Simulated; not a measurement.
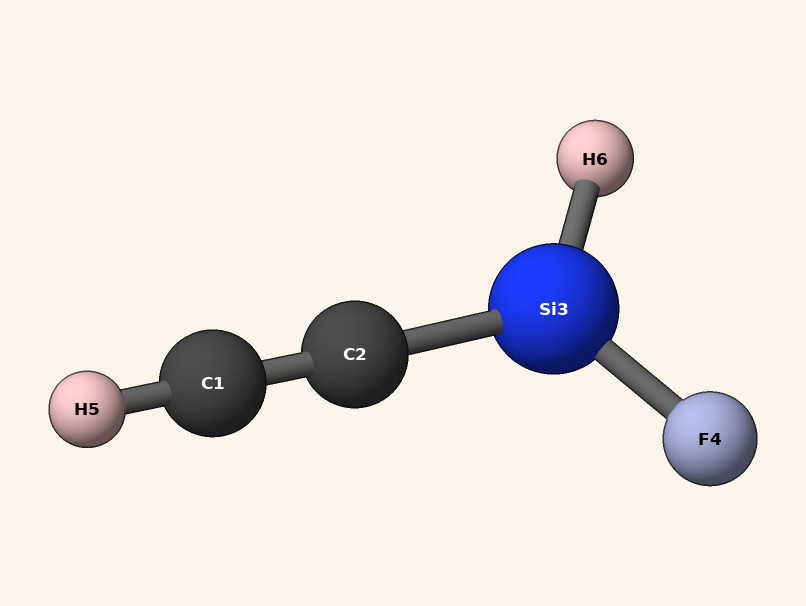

The questions are on Mulliken charges. Charge +1, singlet. The geometry was computed by an optimisation with PBE-D4/def2-SVP. No frequency run is at hand to confirm it as a minimum. Method: RKS PBE-D4/def2-SVP.

Q: Which atom carries the highest charge (most positive or least negative)?

A: Si3 (0.87 e).

Q: And the lowest?

A: F4 (−0.16 e).

Give the Mulliken charges atom by atom.

```csv
atom,value (e)
C1,0.04
C2,0.02
Si3,0.87
F4,−0.16
H5,0.13
H6,0.09
```

Mulliken values depend strongly on the basis set and can even reverse the polarity of a bond.

Timing: the run behind this (6 atoms in its input) took 6.5 s (wall time) on 2 threads of Arm Neoverse V2. The host was shared, so the time is rough. The program was a development build.
